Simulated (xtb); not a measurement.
# Run report: CH6OSi, geometry relaxation (part 1 of 3)

CH6OSi, SMILES CO[SiH3], computed with GFN2-xTB (xtb 6.7.1).

The geometry comes from this level: PBE0-D4/def2-TZVP.

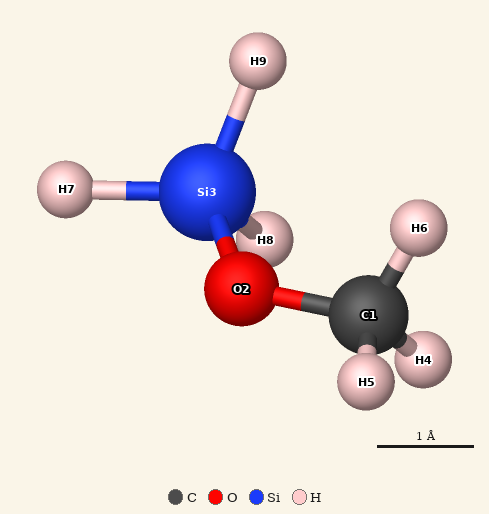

Fig. 1: The structure as given in the input (ball-and-stick view, seen at a tilt; atoms are numbered from 1 in the order of the input).

## Input (input.sdf)
```

     RDKit          3D

  9  8  0  0  0  0  0  0  0  0999 V2000
   -0.4160    1.0124   -0.7997 C   0  0  0  0  0  0  0  0  0  0  0  0
    0.6348    0.1320   -0.4778 O   0  0  0  0  0  0  0  0  0  0  0  0
    0.5105   -0.9859    0.7185 Si  0  0  0  0  0  4  0  0  0  0  0  0
   -1.3143    0.4684   -1.1150 H   0  0  0  0  0  0  0  0  0  0  0  0
   -0.0898    1.6478   -1.6246 H   0  0  0  0  0  0  0  0  0  0  0  0
   -0.6777    1.6541    0.0500 H   0  0  0  0  0  0  0  0  0  0  0  0
    1.7993   -1.7139    0.7491 H   0  0  0  0  0  0  0  0  0  0  0  0
   -0.6117   -1.9290    0.4497 H   0  0  0  0  0  0  0  0  0  0  0  0
    0.2533   -0.3322    2.0329 H   0  0  0  0  0  0  0  0  0  0  0  0
  2  1  1  0
  3  2  1  0
  4  1  1  0
  5  1  1  0
  6  1  1  0
  7  3  1  0
  8  3  1  0
  9  3  1  0
M  END
$$$$
```

## File input.inp
```
$chrg 0
$spin 0
$end
```

Command:
```bash
xtb input.sdf --dipole --input input.inp --ohess vtight --gfn2 -P 1 > out.txt 2> xtb.err
```

## What the program printed
```
* xtb version 6.7.1
   ID    Z sym.   atoms
    1    6 C      1
    2    8 O      2
    3   14 Si     3
    4    1 H      4-9

           -------------------------------------------------
          |                Calculation Setup                |
           -------------------------------------------------

          program call               : xtb input.sdf --dipole --input input.inp --ohess vtight --gfn2 -P 1
          coordinate file            : input.sdf
          omp threads                :                     1

           -------------------------------------------------
          |                 G F N 2 - x T B                 |
           -------------------------------------------------

      * Hamiltonian:
        H0-scaling (s, p, d)           1.850000    2.230000    2.230000
        zeta-weighting                 0.500000
      * Dispersion:
        s8                             2.700000
        a1                             0.520000
        a2                             5.000000
        s9                             5.000000
      * Repulsion:
        kExp                           1.500000    1.000000
        rExp                           1.000000
      * Coulomb:
        alpha                          2.000000
        third order                    shell-resolved
        anisotropic                    true
        a3                             3.000000
        a5                             4.000000
        cn-shift                       1.200000
        cn-exp                         4.000000
        max-rad                        5.000000

          ...................................................
          :                      SETUP                      :
          :.................................................:
          :  # basis functions                  24          :
          :  # atomic orbitals                  23          :
          :  # shells                           13          :
          :  # electrons                        20          :
          :  max. iterations                   250          :
          :  Hamiltonian                  GFN2-xTB          :
          :  restarted?                      false          :
          :  GBSA solvation                  false          :
          :  PC potential                    false          :
          :  electronic temp.          300.0000000     K    :
          :  accuracy                    1.0000000          :
          :  -> integral cutoff          0.2500000E+02      :
          :  -> integral neglect         0.1000000E-07      :
          :  -> SCF convergence          0.1000000E-05 Eh   :
          :  -> wf. convergence          0.1000000E-03 e    :
          :  Broyden damping             0.4000000          :
          :  net charge                          0          :
          :  unpaired electrons                  0          :
          ...................................................

 iter      E             dE          RMSdq      gap      omega  full diag
   1    -11.0438162 -0.110438E+02  0.665E+00    7.49       0.0  T
   2    -11.1251652 -0.813490E-01  0.334E+00    6.39       1.0  T
   3    -11.1273239 -0.215867E-02  0.198E+00    6.57       1.0  T
   4    -11.1276541 -0.330189E-03  0.781E-01    6.49       1.0  T
   5    -11.1276092  0.448351E-04  0.410E-01    6.62       1.0  T
   6    -11.1279396 -0.330361E-03  0.109E-01    6.55       1.0  T
   7    -11.1279416 -0.202998E-05  0.241E-02    6.55       1.4  T
   8    -11.1279417 -0.261128E-07  0.119E-02    6.55       2.8  T
   9    -11.1279419 -0.206380E-06  0.736E-03    6.55       4.5  T
  10    -11.1279421 -0.225099E-06  0.141E-03    6.55      23.6  T
  11    -11.1279421 -0.429093E-08  0.863E-04    6.55      38.6  T
  12    -11.1279421 -0.256534E-08  0.698E-05    6.55     477.8  T

   *** convergence criteria satisfied after 12 iterations ***

         #    Occupation            Energy/Eh            Energy/eV
      -------------------------------------------------------------
         1        2.0000           -0.7544748             -20.5303
       ...           ...                  ...                  ...
         4        2.0000           -0.5350449             -14.5593
         5        2.0000           -0.5334243             -14.5152
         6        2.0000           -0.5232876             -14.2394
         7        2.0000           -0.4452850             -12.1168
         8        2.0000           -0.4428092             -12.0495
         9        2.0000           -0.4197371             -11.4216
        10        2.0000           -0.4128175             -11.2333 (HOMO)
        11                         -0.1721245              -4.6837 (LUMO)
        12                         -0.1624140              -4.4195
        13                         -0.1576632              -4.2902
        14                         -0.0550161              -1.4971
        15                         -0.0268537              -0.7307
       ...                                ...                  ...
        23                          0.7115205              19.3615
      -------------------------------------------------------------
                  HL-Gap            0.2406930 Eh            6.5496 eV
             Fermi-level           -0.2924710 Eh           -7.9585 eV

 SCC (total)                   0 d,  0 h,  0 min,  0.003 sec
 SCC setup                      ...        0 min,  0.000 sec (  2.031%)
 Dispersion                     ...        0 min,  0.000 sec (  1.047%)
 classical contributions        ...        0 min,  0.000 sec (  0.448%)
 integral evaluation            ...        0 min,  0.001 sec ( 17.933%)
 iterations                     ...        0 min,  0.002 sec ( 54.600%)
 molecular gradient             ...        0 min,  0.001 sec ( 21.925%)
 printout                       ...        0 min,  0.000 sec (  1.726%)

         :::::::::::::::::::::::::::::::::::::::::::::::::::::
         ::                     SUMMARY                     ::
         :::::::::::::::::::::::::::::::::::::::::::::::::::::
         :: total energy             -11.037186748182 Eh    ::
         :: gradient norm              0.021675213307 Eh/a0 ::
         :: HOMO-LUMO gap              6.549588736322 eV    ::
         ::.................................................::
         :: SCC energy               -11.127940808456 Eh    ::
         :: -> isotropic ES            0.031172231564 Eh    ::
         :: -> anisotropic ES          0.004044923606 Eh    ::
         :: -> anisotropic XC          0.002059605315 Eh    ::
         :: -> dispersion             -0.003902832909 Eh    ::
         :: repulsion energy           0.090754060274 Eh    ::
         :: add. restraining           0.000000000000 Eh    ::
         :: total charge              -0.000000000000 e     ::
         :::::::::::::::::::::::::::::::::::::::::::::::::::::

      -----------------------------------------------------------
     |                   =====================                   |
     |                        A N C O P T                        |
     |                   =====================                   |
     |               Approximate Normal Coordinate               |
     |                Rational Function Optimizer                |
      -----------------------------------------------------------
      -----------------------------------------------------------
     |                   =====================                   |
     |                        A N C O P T                        |
     |                   =====================                   |
     |               Approximate Normal Coordinate               |
     |                Rational Function Optimizer                |
      -----------------------------------------------------------

          ...................................................
          :                      SETUP                      :
          :.................................................:
          :   optimization level         verytight          :
          :   max. optcycles                   200          :
          :   ANC micro-cycles                  20          :
          :   degrees of freedom                21          :
          :.................................................:
          :   RF solver                   davidson          :
          :   write xtbopt.log                true          :
          :   linear?                        false          :
          :   energy convergence         0.1000000E-06 Eh   :
          :   grad. convergence          0.2000000E-03 Eh/α :
          :   maxmium RF displ.          1.0000000          :
          :   Hlow (freq-cutoff)         0.1000000E-01      :
          :   Hmax (freq-cutoff)         5.0000000          :
          :   S6 in model hess.         20.0000000          :
          ...................................................

generating ANC from exact Hessian ...
Using Lindh-Hessian (1995)
 Shifting diagonal of input Hessian by    6.4086725514048565E-003
 Lowest  eigenvalues of input Hessian
    0.000000    0.000000    0.000000    0.000000    0.000000    0.000000
    0.010000    0.018078    0.019986    0.025695    0.026101    0.038406
    0.055649    0.059739    0.111919    0.119421    0.135362    0.167438
 Highest eigenvalues
    0.553146    0.602770    1.108824    1.111599    1.241559    1.724076

........................................................................
.............................. CYCLE    1 ..............................
........................................................................

 iter      E             dE          RMSdq      gap      omega  full diag
   1    -11.1279421 -0.111279E+02  0.436E-05    6.55       0.0  T
   2    -11.1279421 -0.738609E-11  0.127E-05    6.55    2626.4  T
   3    -11.1279421 -0.804690E-12  0.509E-06    6.55    6547.6  T
     SCC iter.                  ...        0 min,  0.001 sec
     gradient                   ...        0 min,  0.001 sec
 * total energy  :   -11.0371867 Eh     change       -0.1413625E-10 Eh
   gradient norm :     0.0216753 Eh/α   predicted     0.0000000E+00 (-100.00%)
   displ. norm   :     0.1987260 α      lambda       -0.2688301E-02
   maximum displ.:     0.1567439 α      in ANC's #6, #4, #14, ...

........................................................................
.............................. CYCLE    2 ..............................
........................................................................

 iter      E             dE          RMSdq      gap      omega  full diag
   1    -11.1353869 -0.111354E+02  0.591E-01    6.54       0.0  T
   2    -11.1353977 -0.108404E-04  0.402E-01    6.55       1.0  T
   3    -11.1354023 -0.453837E-05  0.449E-02    6.55       1.0  T
   4    -11.1354034 -0.114470E-05  0.309E-02    6.56       1.1  T
   5    -11.1354039 -0.514704E-06  0.726E-03    6.56       4.6  T
   6    -11.1354040 -0.127840E-07  0.251E-03    6.56      13.3  T
   7    -11.1354040 -0.123793E-08  0.903E-04    6.56      36.9  T
   8    -11.1354040 -0.174186E-09  0.189E-04    6.56     176.2  T
     SCC iter.                  ...        0 min,  0.001 sec
     gradient                   ...        0 min,  0.001 sec
 * total energy  :   -11.0390062 Eh     change       -0.1819484E-02 Eh
   gradient norm :     0.0098914 Eh/α   predicted    -0.1397233E-02 ( -23.21%)
   displ. norm   :     0.1693735 α      lambda       -0.7953935E-03
   maximum displ.:     0.1028628 α      in ANC's #3, #4, #6, ...

........................................................................
.............................. CYCLE    3 ..............................
........................................................................

 iter      E             dE          RMSdq      gap      omega  full diag
   1    -11.1393293 -0.111393E+02  0.401E-01    6.53       0.0  T
   2    -11.1393368 -0.747792E-05  0.272E-01    6.54       1.0  T
   3    -11.1393375 -0.738586E-06  0.376E-02    6.53       1.0  T
   4    -11.1393400 -0.245971E-05  0.218E-02    6.54       1.5  T
   5    -11.1393402 -0.190290E-06  0.275E-03    6.54      12.1  T
   6    -11.1393402 -0.446270E-08  0.173E-03    6.54      19.3  T
   7    -11.1393402 -0.393062E-09  0.540E-04    6.54      61.7  T
   8    -11.1393402 -0.172927E-09  0.191E-04    6.54     174.3  T
     SCC iter.                  ...        0 min,  0.001 sec
     gradient                   ...        0 min,  0.001 sec
 * total energy  :   -11.0395009 Eh     change       -0.4946912E-03 Eh
   gradient norm :     0.0063235 Eh/α   predicted    -0.4091072E-03 ( -17.30%)
   displ. norm   :     0.1129007 α      lambda       -0.1995339E-03
   maximum displ.:     0.0985684 α      in ANC's #3, #4, #6, ...

........................................................................
.............................. CYCLE    4 ..............................
........................................................................

 iter      E             dE          RMSdq      gap      omega  full diag
   1    -11.1399526 -0.111400E+02  0.181E-01    6.52       0.0  T
   2    -11.1399552 -0.259782E-05  0.116E-01    6.53       1.0  T
   3    -11.1399552  0.778233E-07  0.263E-02    6.52       1.3  T
   4    -11.1399560 -0.822811E-06  0.923E-03    6.53       3.6  T
   5    -11.1399560 -0.195601E-07  0.176E-03    6.53      18.9  T
   6    -11.1399560 -0.497131E-09  0.863E-04    6.53      38.6  T
   7    -11.1399560 -0.342522E-09  0.461E-04    6.53      72.3  T
     SCC iter.                  ...        0 min,  0.001 sec
     gradient                   ...        0 min,  0.001 sec
 * total energy  :   -11.0396460 Eh     change       -0.1451013E-03 Eh
   gradient norm :     0.0042058 Eh/α   predicted    -0.1010392E-03 ( -30.37%)
   displ. norm   :     0.1167912 α      lambda       -0.1385126E-03
   maximum displ.:     0.1111230 α      in ANC's #3, #4, #8, ...
```

Timing: the xtb run behind this (9 atoms in its input) took 0.13 s on one thread of AMD EPYC 9R45 (Zen 5). The host was shared, so the time is rough.
